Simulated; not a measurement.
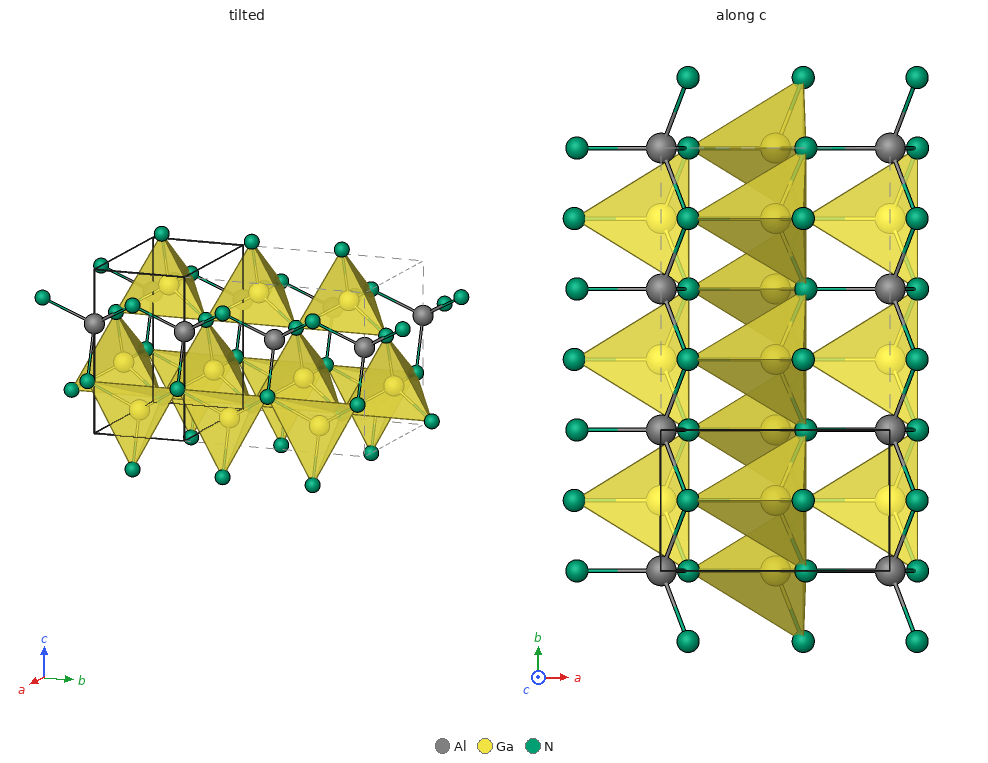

The structure above is drawn in polyhedral style and viewed slightly off an axis and along the c axis. A block of 1×3×1 cells is shown, with one conventional unit cell in solid outline. Some neighbours outside the box are added.

AlGa3N4, space group Pm (No. 6), a = 5.14 Å, b = 3.16 Å, c = 5.48 Å, α = 90.00°, β = 90.04°, γ = 90.00°.

Method used: unnamed code, difference of finished runs, DFT, PBE, plane waves, PAW. It ran with plane waves up to 420 eV.

### Classify it as metallic or gapped, with the value.

A semiconductor at this level, with a gap of 2.43 eV.

Origin of the cell: a structure type filled with these elements by a generator (whether the compound takes this form wasn't checked). Earlier steps of the study may have refined or changed the cell and positions. It went into a calculation with the program.
